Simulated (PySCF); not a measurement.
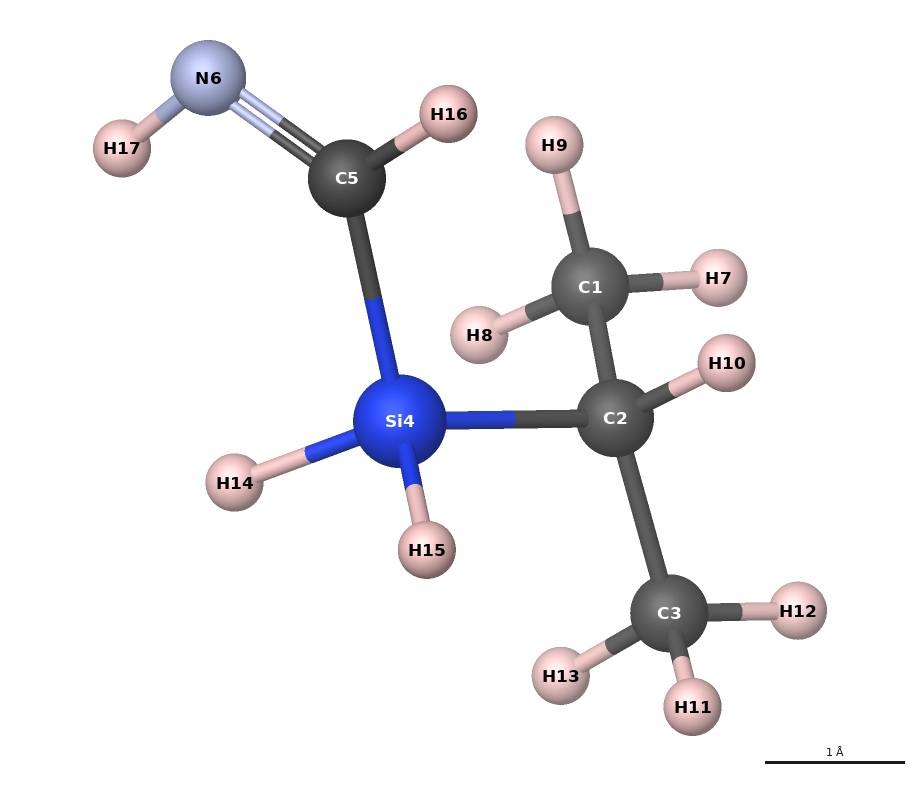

Numbered structure. The geometry was computed by an optimisation with PBE0-D3(BJ)/def2-SVP. No frequency run is at hand to confirm it as a minimum.

Which atoms are bonded, and how long are the bonds?

```tsv
bond	length (Å)	order
C1–C2	1.528	single
C1–H7	1.103	single
C1–H8	1.103	single
C1–H9	1.101	single
C2–C3	1.528	single
C2–Si4	1.896	single
C2–H10	1.107	single
C3–H11	1.101	single
C3–H12	1.103	single
C3–H13	1.103	single
Si4–C5	1.901	single
Si4–H14	1.500	single
Si4–H15	1.498	single
C5–N6	1.274	double
C5–H16	1.109	single
N6–H17	1.029	single
```

Timing: the PBE0-D3(BJ)/def2-SVP geometry optimisation behind this took 71 s of wall time on one thread of Intel Xeon at 2.7 GHz. Shared host.
